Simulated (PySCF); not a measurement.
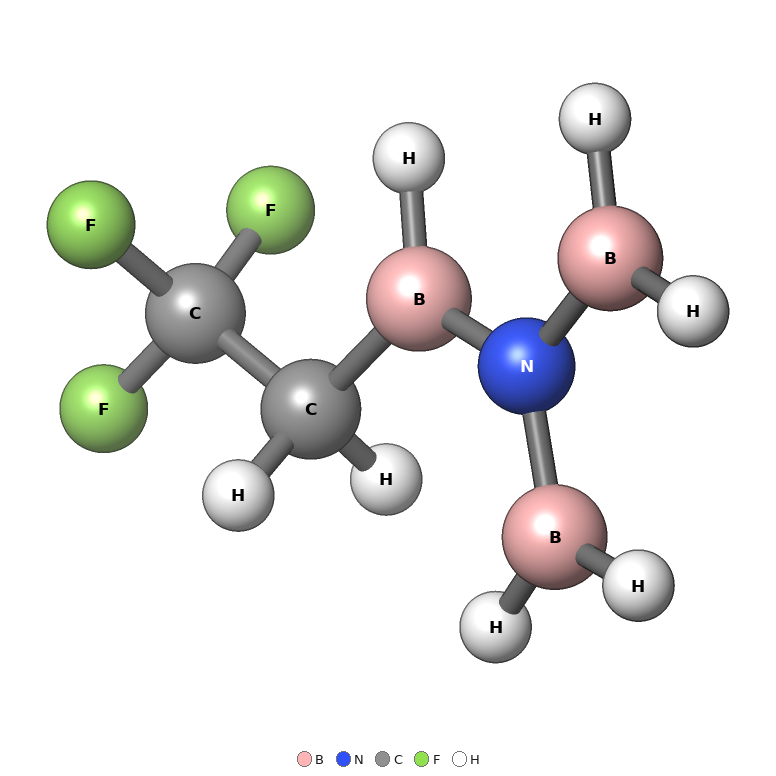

The geometry was computed by an optimisation with GFN2-xTB. No frequency run is at hand to confirm it as a minimum. Level of theory: CAM-B3LYP/def2-SVPD, gas phase (PySCF 2.14.0). Excitations: vertical, linear response.

### Estimate the lowest vertical singlet excitation.

6.04 eV.

### What is the brightest of the 8 lowest singlets?

7.93 eV.

### Give the dipole moment at this level.

2.66 D.

### Give the mean static polarisability at this level.

73.1 bohr³.

The geometry is semi-empirical. Around B such bond lengths and angles can be off by a tenth of an ångström or more and by several degrees, and values that hang on the shape move with them.

The TDDFT CAM-B3LYP/def2-SVPD run behind this (16 atoms in its input) needed 2.1 min (wall time) on one thread of Intel Xeon at 2.5 GHz, with a peak memory of 1.1 GiB. The host was shared with other jobs, which can slow a run.
